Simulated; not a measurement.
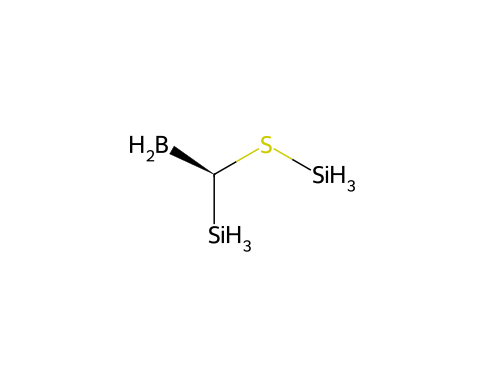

Source: calculation with the program.

A structural formula.

### Transcribe the drawing into SMILES.

B[C@H]([SiH3])S[SiH3]

### Give the formula, hydrogens included.

CH9BSSi2.

### An optimisation with PBE-D4/def2-SVP gave a structure of which point group?

C1.

The run behind this (14 atoms in its input) needed 21 s (wall time) on 4 threads of Arm Neoverse V1. The host was shared with other jobs. The program was a development build.
